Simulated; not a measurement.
Run report: CH5AlO, molecular dynamics (part 1 of 5)

The run: molecular dynamics of CH5AlO. Method and program: RKS B3LYP-D4/def2-mTZVP.

It belongs to a series of runs on one base structure; here: dynamics from the start. Figures and captions count atoms from 1; the log counts them from 0 in places.

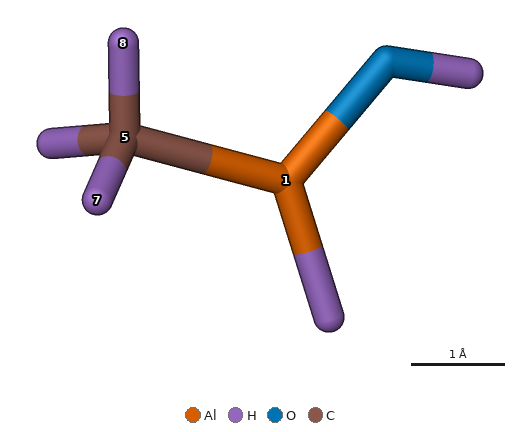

The structure as given in the input (stick view, seen at a tilt; atoms are numbered from 1 in the order of the input). Sticks mark near contacts.

**Key numbers**

| quantity | value |
| --- | --- |
| outcome | finished |
| mean temperature over the second half | 201 K |
| trajectory | 150 steps, 75 fs |
| ensemble | nvt_nose_hoover |
| temperature in the input | 300.0 K |
| time step | 0.5 fs |
| potential energy (last step) | −9766.0279 eV |
| mean-field energy (last step) | −9765.8649 eV |
| largest force (length of the vector) (last step) | 1.410 eV/Å |
| hardware | 1 thread of Arm Neoverse V1, 24 GiB of memory available, shared host |
| wall time | 6.4 min |
| peak memory | 0.14 GiB |

**Remarks**

So short a trajectory is not equilibrated. The mean temperature stays far from the 300 K of the thermostat over the second half: the run isn't equilibrated.

**Input**
```yaml
crystal:
  periodic: [false, false, false]
  atoms:
    - { symbol: Al, position_ang: [-0.034314, -0.133459, -0.0812] }
    - { symbol: H, position_ang: [0.169991, 0.009679, 1.484866] }
    - { symbol: O, position_ang: [1.329392, -0.462157, -1.061065] }
    - { symbol: H, position_ang: [2.213977, -0.571173, -0.697529] }
    - { symbol: C, position_ang: [-1.750571, 0.030474, -0.990784] }
    - { symbol: H, position_ang: [-2.375998, -0.853092, -0.826483] }
    - { symbol: H, position_ang: [-2.327573, 0.885895, -0.628029] }
    - { symbol: H, position_ang: [-1.628703, 0.141933, -2.070376] }
basis:
  gaussian: { orbitals: def2-mTZVP }
hamiltonian:
  xc: b3lyp
  dispersion: d4
md:
  timestep: 0.5
  n_steps: 150
  ensemble: nvt_nose_hoover
  temperature: 300.0
  initial_velocities: maxwell_boltzmann
  seed: 153596
  nose_hoover: { tau: 300.0, chain_length: 3 }
```

Launched with:
```bash
dft run input.yaml --threads 1 --pin off --max-ram 2048MiB --backend cpu --events-out ev --progress --plain --runs-dir out
```

**What the program printed**
```
Engine: dft, aarch64-unknown-linux-gnu
Functional definition: B3LYP
  parameter a0 = 0.2
  parameter ax = 0.72
  parameter ac = 0.81
  exchange = (1 - a0 - ax)*slater_x + ax*b88_x + a0*exact_x
  correlation = (1 - ac)*vwn_rpa_c + ac*lyp_c
813 factors; integrals over basis functions are off by at most 6.1e-4 eV
mean field evaluation 1: about -9753.2308 eV, gradient 8.2e1 eV
mean field evaluation 2: about -9721.0704 eV, gradient 1.4e2 eV
mean field evaluation 4: about -9765.7385 eV, gradient 9.8e0 eV
mean field evaluation 8: about -9765.9565 eV, gradient 2.8e-2 eV
mean field -9765.95653574 eV, -358.8922830853 hartree, gradient 3.4e-5 eV, S^2 0.000000; 0 other end points of the search recorded, 0 dependent functions left out
the calculation of the forces begins
reference -9765.95679437 eV, -358.8922925900 hartree; 16, 16 occupied and 64, 64 virtual orbitals, 813 factors
md step     0: t =     0.00 fs  T =   300.0 K  F+E_penalty+E_count = -9766.12010616 eV  E_kin = 0.232668 eV  conserved = -9765.88743817 eV  (23 SCF iters)
these checks for a lower state are left out or cut short: starts, cluster_reference, orbital_swaps, neighbouring_geometries, increment
813 factors; integrals over basis functions are off by at most 6.1e-4 eV
mean field evaluation 16: about -9765.9480 eV, gradient 2.7e-3 eV
mean field -9765.94915491 eV, -358.8920118450 hartree, gradient 2.6e-5 eV, S^2 0.000000; 0 other end points of the search recorded, 0 dependent functions left out
the calculation of the forces begins
reference -9765.94941326 eV, -358.8920213391 hartree; 16, 16 occupied and 64, 64 virtual orbitals, 813 factors
md step     1: t =     0.50 fs  T =   290.5 K  F+E_penalty+E_count = -9766.11264846 eV  E_kin = 0.225264 eV  conserved = -9765.88738480 eV  (25 SCF iters, 3 dispersion substeps)
[... from here on the SCF iterations and repeated set-up lines of each step are left out, up to the last step ...]
md step     2: t =     1.00 fs  T =   264.2 K  F+E_penalty+E_count = -9766.09194795 eV  E_kin = 0.204941 eV  conserved = -9765.88700724 eV  (25 SCF iters, 3 dispersion substeps)
md step     3: t =     1.50 fs  T =   229.3 K  F+E_penalty+E_count = -9766.06425800 eV  E_kin = 0.177857 eV  conserved = -9765.88640130 eV  (25 SCF iters, 3 dispersion substeps)
md step     4: t =     2.00 fs  T =   197.7 K  F+E_penalty+E_count = -9766.03915946 eV  E_kin = 0.153340 eV  conserved = -9765.88582040 eV  (25 SCF iters, 3 dispersion substeps)
md step     5: t =     2.50 fs  T =   180.6 K  F+E_penalty+E_count = -9766.02565398 eV  E_kin = 0.140097 eV  conserved = -9765.88555793 eV  (22 SCF iters, 3 dispersion substeps)
md step     6: t =     3.00 fs  T =   183.1 K  F+E_penalty+E_count = -9766.02778102 eV  E_kin = 0.142032 eV  conserved = -9765.88575144 eV  (22 SCF iters, 3 dispersion substeps)
md step     7: t =     3.50 fs  T =   201.5 K  F+E_penalty+E_count = -9766.04258839 eV  E_kin = 0.156312 eV  conserved = -9765.88627973 eV  (24 SCF iters, 3 dispersion substeps)
md step     8: t =     4.00 fs  T =   225.7 K  F+E_penalty+E_count = -9766.06191445 eV  E_kin = 0.175062 eV  conserved = -9765.88685777 eV  (24 SCF iters, 3 dispersion substeps)
md step     9: t =     4.50 fs  T =   244.2 K  F+E_penalty+E_count = -9766.07664057 eV  E_kin = 0.189417 eV  conserved = -9765.88723096 eV  (25 SCF iters, 3 dispersion substeps)
md step    10: t =     5.00 fs  T =   249.3 K  F+E_penalty+E_count = -9766.08061016 eV  E_kin = 0.193323 eV  conserved = -9765.88729677 eV  (24 SCF iters, 3 dispersion substeps)
md step    11: t =     5.50 fs  T =   238.9 K  F+E_penalty+E_count = -9766.07235283 eV  E_kin = 0.185267 eV  conserved = -9765.88709786 eV  (24 SCF iters, 3 dispersion substeps)
md step    12: t =     6.00 fs  T =   216.4 K  F+E_penalty+E_count = -9766.05458803 eV  E_kin = 0.167854 eV  conserved = -9765.88674906 eV  (24 SCF iters, 3 dispersion substeps)
md step    13: t =     6.50 fs  T =   188.5 K  F+E_penalty+E_count = -9766.03253169 eV  E_kin = 0.146179 eV  conserved = -9765.88637003 eV  (24 SCF iters, 3 dispersion substeps)
md step    14: t =     7.00 fs  T =   162.5 K  F+E_penalty+E_count = -9766.01202902 eV  E_kin = 0.125997 eV  conserved = -9765.88605165 eV  (25 SCF iters, 3 dispersion substeps)
md step    15: t =     7.50 fs  T =   144.7 K  F+E_penalty+E_count = -9765.99807739 eV  E_kin = 0.112250 eV  conserved = -9765.88584926 eV  (23 SCF iters, 3 dispersion substeps)
md step    16: t =     8.00 fs  T =   139.4 K  F+E_penalty+E_count = -9765.99388858 eV  E_kin = 0.108124 eV  conserved = -9765.88578921 eV  (22 SCF iters, 3 dispersion substeps)
md step    17: t =     8.50 fs  T =   147.7 K  F+E_penalty+E_count = -9766.00042312 eV  E_kin = 0.114574 eV  conserved = -9765.88587686 eV  (22 SCF iters, 3 dispersion substeps)
md step    18: t =     9.00 fs  T =   167.9 K  F+E_penalty+E_count = -9766.01628566 eV  E_kin = 0.130216 eV  conserved = -9765.88610067 eV  (22 SCF iters, 3 dispersion substeps)
md step    19: t =     9.50 fs  T =   195.4 K  F+E_penalty+E_count = -9766.03792203 eV  E_kin = 0.151528 eV  conserved = -9765.88642997 eV  (24 SCF iters, 3 dispersion substeps)
md step    20: t =    10.00 fs  T =   223.6 K  F+E_penalty+E_count = -9766.06014670 eV  E_kin = 0.173380 eV  conserved = -9765.88680805 eV  (24 SCF iters, 3 dispersion substeps)
md step    21: t =    10.50 fs  T =   245.0 K  F+E_penalty+E_count = -9766.07709176 eV  E_kin = 0.189993 eV  conserved = -9765.88714617 eV  (24 SCF iters, 3 dispersion substeps)
md step    22: t =    11.00 fs  T =   253.2 K  F+E_penalty+E_count = -9766.08363834 eV  E_kin = 0.196363 eV  conserved = -9765.88732998 eV  (24 SCF iters, 3 dispersion substeps)
md step    23: t =    11.50 fs  T =   245.0 K  F+E_penalty+E_count = -9766.07718807 eV  E_kin = 0.189997 eV  conserved = -9765.88725288 eV  (24 SCF iters, 3 dispersion substeps)
md step    24: t =    12.00 fs  T =   222.3 K  F+E_penalty+E_count = -9766.05922717 eV  E_kin = 0.172415 eV  conserved = -9765.88688114 eV  (24 SCF iters, 3 dispersion substeps)
md step    25: t =    12.50 fs  T =   192.7 K  F+E_penalty+E_count = -9766.03570658 eV  E_kin = 0.149462 eV  conserved = -9765.88632035 eV  (24 SCF iters, 3 dispersion substeps)
md step    26: t =    13.00 fs  T =   167.1 K  F+E_penalty+E_count = -9766.01531953 eV  E_kin = 0.129588 eV  conserved = -9765.88581290 eV  (24 SCF iters, 3 dispersion substeps)
md step    27: t =    13.50 fs  T =   155.1 K  F+E_penalty+E_count = -9766.00582031 eV  E_kin = 0.120291 eV  conserved = -9765.88561641 eV  (22 SCF iters, 3 dispersion substeps)
md step    28: t =    14.00 fs  T =   160.5 K  F+E_penalty+E_count = -9766.01020789 eV  E_kin = 0.124471 eV  conserved = -9765.88582906 eV  (22 SCF iters, 3 dispersion substeps)
md step    29: t =    14.50 fs  T =   179.3 K  F+E_penalty+E_count = -9766.02527664 eV  E_kin = 0.139057 eV  conserved = -9765.88631888 eV  (24 SCF iters, 3 dispersion substeps)
md step    30: t =    15.00 fs  T =   202.2 K  F+E_penalty+E_count = -9766.04353717 eV  E_kin = 0.156816 eV  conserved = -9765.88682752 eV  (24 SCF iters, 3 dispersion substeps)
md step    31: t =    15.50 fs  T =   219.2 K  F+E_penalty+E_count = -9766.05705316 eV  E_kin = 0.170028 eV  conserved = -9765.88714075 eV  (24 SCF iters, 3 dispersion substeps)
md step    32: t =    16.00 fs  T =   223.9 K  F+E_penalty+E_count = -9766.06073533 eV  E_kin = 0.173679 eV  conserved = -9765.88718112 eV  (24 SCF iters, 3 dispersion substeps)
md step    33: t =    16.50 fs  T =   215.1 K  F+E_penalty+E_count = -9766.05365903 eV  E_kin = 0.166802 eV  conserved = -9765.88699171 eV  (24 SCF iters, 3 dispersion substeps)
md step    34: t =    17.00 fs  T =   196.0 K  F+E_penalty+E_count = -9766.03853479 eV  E_kin = 0.152006 eV  conserved = -9765.88667210 eV  (24 SCF iters, 3 dispersion substeps)
md step    35: t =    17.50 fs  T =   172.9 K  F+E_penalty+E_count = -9766.02023080 eV  E_kin = 0.134058 eV  conserved = -9765.88632524 eV  (25 SCF iters, 3 dispersion substeps)
md step    36: t =    18.00 fs  T =   152.5 K  F+E_penalty+E_count = -9766.00415994 eV  E_kin = 0.118287 eV  conserved = -9765.88603266 eV  (25 SCF iters, 3 dispersion substeps)
md step    37: t =    18.50 fs  T =   140.9 K  F+E_penalty+E_count = -9765.99495329 eV  E_kin = 0.109271 eV  conserved = -9765.88584939 eV  (22 SCF iters, 3 dispersion substeps)
md step    38: t =    19.00 fs  T =   141.7 K  F+E_penalty+E_count = -9765.99553752 eV  E_kin = 0.109906 eV  conserved = -9765.88580681 eV  (22 SCF iters, 3 dispersion substeps)
md step    39: t =    19.50 fs  T =   155.8 K  F+E_penalty+E_count = -9766.00660100 eV  E_kin = 0.120869 eV  conserved = -9765.88591545 eV  (22 SCF iters, 3 dispersion substeps)
md step    40: t =    20.00 fs  T =   181.1 K  F+E_penalty+E_count = -9766.02641843 eV  E_kin = 0.140447 eV  conserved = -9765.88616462 eV  (24 SCF iters, 3 dispersion substeps)
md step    41: t =    20.50 fs  T =   212.4 K  F+E_penalty+E_count = -9766.05104382 eV  E_kin = 0.164730 eV  conserved = -9765.88651830 eV  (25 SCF iters, 3 dispersion substeps)
md step    42: t =    21.00 fs  T =   242.7 K  F+E_penalty+E_count = -9766.07492959 eV  E_kin = 0.188238 eV  conserved = -9765.88690917 eV  (25 SCF iters, 3 dispersion substeps)
md step    43: t =    21.50 fs  T =   264.4 K  F+E_penalty+E_count = -9766.09204725 eV  E_kin = 0.205044 eV  conserved = -9765.88723622 eV  (25 SCF iters, 3 dispersion substeps)
md step    44: t =    22.00 fs  T =   271.3 K  F+E_penalty+E_count = -9766.09750705 eV  E_kin = 0.210378 eV  conserved = -9765.88737852 eV  (24 SCF iters, 3 dispersion substeps)
md step    45: t =    22.50 fs  T =   261.0 K  F+E_penalty+E_count = -9766.08941969 eV  E_kin = 0.202448 eV  conserved = -9765.88723770 eV  (22 SCF iters, 3 dispersion substeps)
md step    46: t =    23.00 fs  T =   237.0 K  F+E_penalty+E_count = -9766.07031501 eV  E_kin = 0.183789 eV  conserved = -9765.88680805 eV  (24 SCF iters, 3 dispersion substeps)
md step    47: t =    23.50 fs  T =   207.8 K  F+E_penalty+E_count = -9766.04707841 eV  E_kin = 0.161141 eV  conserved = -9765.88623311 eV  (24 SCF iters, 3 dispersion substeps)
md step    48: t =    24.00 fs  T =   184.6 K  F+E_penalty+E_count = -9766.02865075 eV  E_kin = 0.143184 eV  conserved = -9765.88577547 eV  (24 SCF iters, 3 dispersion substeps)
md step    49: t =    24.50 fs  T =   176.3 K  F+E_penalty+E_count = -9766.02204406 eV  E_kin = 0.136693 eV  conserved = -9765.88567132 eV  (22 SCF iters, 3 dispersion substeps)
md step    50: t =    25.00 fs  T =   184.6 K  F+E_penalty+E_count = -9766.02883569 eV  E_kin = 0.143202 eV  conserved = -9765.88596623 eV  (23 SCF iters, 3 dispersion substeps)
md step    51: t =    25.50 fs  T =   204.2 K  F+E_penalty+E_count = -9766.04449442 eV  E_kin = 0.158356 eV  conserved = -9765.88648508 eV  (23 SCF iters, 3 dispersion substeps)
md step    52: t =    26.00 fs  T =   224.8 K  F+E_penalty+E_count = -9766.06096621 eV  E_kin = 0.174364 eV  conserved = -9765.88696417 eV  (23 SCF iters, 3 dispersion substeps)
md step    53: t =    26.50 fs  T =   237.0 K  F+E_penalty+E_count = -9766.07064137 eV  E_kin = 0.183806 eV  conserved = -9765.88721393 eV  (23 SCF iters, 3 dispersion substeps)
md step    54: t =    27.00 fs  T =   235.3 K  F+E_penalty+E_count = -9766.06931809 eV  E_kin = 0.182527 eV  conserved = -9765.88718726 eV  (24 SCF iters, 3 dispersion substeps)
md step    55: t =    27.50 fs  T =   219.9 K  F+E_penalty+E_count = -9766.05706510 eV  E_kin = 0.170529 eV  conserved = -9765.88694815 eV  (24 SCF iters, 3 dispersion substeps)
md step    56: t =    28.00 fs  T =   194.9 K  F+E_penalty+E_count = -9766.03735094 eV  E_kin = 0.151173 eV  conserved = -9765.88660570 eV  (24 SCF iters, 3 dispersion substeps)
md step    57: t =    28.50 fs  T =   167.1 K  F+E_penalty+E_count = -9766.01539674 eV  E_kin = 0.129576 eV  conserved = -9765.88626325 eV  (24 SCF iters, 3 dispersion substeps)
md step    58: t =    29.00 fs  T =   143.1 K  F+E_penalty+E_count = -9765.99654496 eV  E_kin = 0.111004 eV  conserved = -9765.88599514 eV  (24 SCF iters, 3 dispersion substeps)
md step    59: t =    29.50 fs  T =   128.5 K  F+E_penalty+E_count = -9765.98504112 eV  E_kin = 0.099663 eV  conserved = -9765.88584363 eV  (22 SCF iters, 3 dispersion substeps)
md step    60: t =    30.00 fs  T =   126.3 K  F+E_penalty+E_count = -9765.98331327 eV  E_kin = 0.097964 eV  conserved = -9765.88582467 eV  (21 SCF iters, 3 dispersion substeps)
md step    61: t =    30.50 fs  T =   137.0 K  F+E_penalty+E_count = -9765.99167811 eV  E_kin = 0.106229 eV  conserved = -9765.88593612 eV  (24 SCF iters, 3 dispersion substeps)
md step    62: t =    31.00 fs  T =   158.2 K  F+E_penalty+E_count = -9766.00836239 eV  E_kin = 0.122701 eV  conserved = -9765.88616193 eV  (22 SCF iters, 3 dispersion substeps)
md step    63: t =    31.50 fs  T =   185.4 K  F+E_penalty+E_count = -9766.02977428 eV  E_kin = 0.143819 eV  conserved = -9765.88647061 eV  (23 SCF iters, 3 dispersion substeps)
md step    64: t =    32.00 fs  T =   212.4 K  F+E_penalty+E_count = -9766.05104175 eV  E_kin = 0.164767 eV  conserved = -9765.88680921 eV  (23 SCF iters, 3 dispersion substeps)
md step    65: t =    32.50 fs  T =   232.5 K  F+E_penalty+E_count = -9766.06689790 eV  E_kin = 0.180355 eV  conserved = -9765.88709794 eV  (23 SCF iters, 3 dispersion substeps)
md step    66: t =    33.00 fs  T =   240.2 K  F+E_penalty+E_count = -9766.07296284 eV  E_kin = 0.186302 eV  conserved = -9765.88723800 eV  (23 SCF iters, 3 dispersion substeps)
md step    67: t =    33.50 fs  T =   233.0 K  F+E_penalty+E_count = -9766.06726788 eV  E_kin = 0.180724 eV  conserved = -9765.88714362 eV  (23 SCF iters, 3 dispersion substeps)
md step    68: t =    34.00 fs  T =   213.2 K  F+E_penalty+E_count = -9766.05150577 eV  E_kin = 0.165328 eV  conserved = -9765.88679850 eV  (24 SCF iters, 3 dispersion substeps)
md step    69: t =    34.50 fs  T =   187.6 K  F+E_penalty+E_count = -9766.03116816 eV  E_kin = 0.145503 eV  conserved = -9765.88630597 eV  (23 SCF iters, 3 dispersion substeps)
md step    70: t =    35.00 fs  T =   165.9 K  F+E_penalty+E_count = -9766.01388367 eV  E_kin = 0.128665 eV  conserved = -9765.88587674 eV  (23 SCF iters, 3 dispersion substeps)
md step    71: t =    35.50 fs  T =   156.2 K  F+E_penalty+E_count = -9766.00621857 eV  E_kin = 0.121170 eV  conserved = -9765.88572262 eV  (22 SCF iters, 3 dispersion substeps)
md step    72: t =    36.00 fs  T =   161.6 K  F+E_penalty+E_count = -9766.01052474 eV  E_kin = 0.125297 eV  conserved = -9765.88591811 eV  (22 SCF iters, 3 dispersion substeps)
md step    73: t =    36.50 fs  T =   178.2 K  F+E_penalty+E_count = -9766.02383373 eV  E_kin = 0.138194 eV  conserved = -9765.88634817 eV  (24 SCF iters, 3 dispersion substeps)
md step    74: t =    37.00 fs  T =   197.9 K  F+E_penalty+E_count = -9766.03954038 eV  E_kin = 0.153476 eV  conserved = -9765.88679294 eV  (24 SCF iters, 3 dispersion substeps)
md step    75: t =    37.50 fs  T =   211.9 K  F+E_penalty+E_count = -9766.05068133 eV  E_kin = 0.164366 eV  conserved = -9765.88706599 eV  (24 SCF iters, 3 dispersion substeps)
md step    76: t =    38.00 fs  T =   214.7 K  F+E_penalty+E_count = -9766.05280447 eV  E_kin = 0.166484 eV  conserved = -9765.88709482 eV  (23 SCF iters, 3 dispersion substeps)
md step    77: t =    38.50 fs  T =   205.1 K  F+E_penalty+E_count = -9766.04518629 eV  E_kin = 0.159070 eV  conserved = -9765.88691411 eV  (24 SCF iters, 3 dispersion substeps)
md step    78: t =    39.00 fs  T =   186.5 K  F+E_penalty+E_count = -9766.03040993 eV  E_kin = 0.144615 eV  conserved = -9765.88661439 eV  (24 SCF iters, 3 dispersion substeps)
md step    79: t =    39.50 fs  T =   164.5 K  F+E_penalty+E_count = -9766.01302303 eV  E_kin = 0.127569 eV  conserved = -9765.88629352 eV  (24 SCF iters, 3 dispersion substeps)
md step    80: t =    40.00 fs  T =   145.5 K  F+E_penalty+E_count = -9765.99801198 eV  E_kin = 0.112840 eV  conserved = -9765.88602985 eV  (24 SCF iters, 3 dispersion substeps)
md step    81: t =    40.50 fs  T =   134.8 K  F+E_penalty+E_count = -9765.98953676 eV  E_kin = 0.104537 eV  conserved = -9765.88587377 eV  (22 SCF iters, 3 dispersion substeps)
md step    82: t =    41.00 fs  T =   135.6 K  F+E_penalty+E_count = -9765.99009090 eV  E_kin = 0.105132 eV  conserved = -9765.88584929 eV  (24 SCF iters, 3 dispersion substeps)
md step    83: t =    41.50 fs  T =   148.3 K  F+E_penalty+E_count = -9766.00008712 eV  E_kin = 0.115036 eV  conserved = -9765.88595842 eV  (22 SCF iters, 3 dispersion substeps)
md step    84: t =    42.00 fs  T =   170.9 K  F+E_penalty+E_count = -9766.01781236 eV  E_kin = 0.132555 eV  conserved = -9765.88618486 eV  (22 SCF iters, 3 dispersion substeps)
md step    85: t =    42.50 fs  T =   198.8 K  F+E_penalty+E_count = -9766.03970238 eV  E_kin = 0.154160 eV  conserved = -9765.88649381 eV  (24 SCF iters, 3 dispersion substeps)
md step    86: t =    43.00 fs  T =   225.8 K  F+E_penalty+E_count = -9766.06093335 eV  E_kin = 0.175083 eV  conserved = -9765.88682847 eV  (24 SCF iters, 3 dispersion substeps)
md step    87: t =    43.50 fs  T =   245.3 K  F+E_penalty+E_count = -9766.07636850 eV  E_kin = 0.190270 eV  conserved = -9765.88710720 eV  (24 SCF iters, 3 dispersion substeps)
md step    88: t =    44.00 fs  T =   252.3 K  F+E_penalty+E_count = -9766.08187096 eV  E_kin = 0.195680 eV  conserved = -9765.88723211 eV  (24 SCF iters, 3 dispersion substeps)
md step    89: t =    44.50 fs  T =   244.7 K  F+E_penalty+E_count = -9766.07581240 eV  E_kin = 0.189766 eV  conserved = -9765.88712080 eV  (24 SCF iters, 3 dispersion substeps)
```
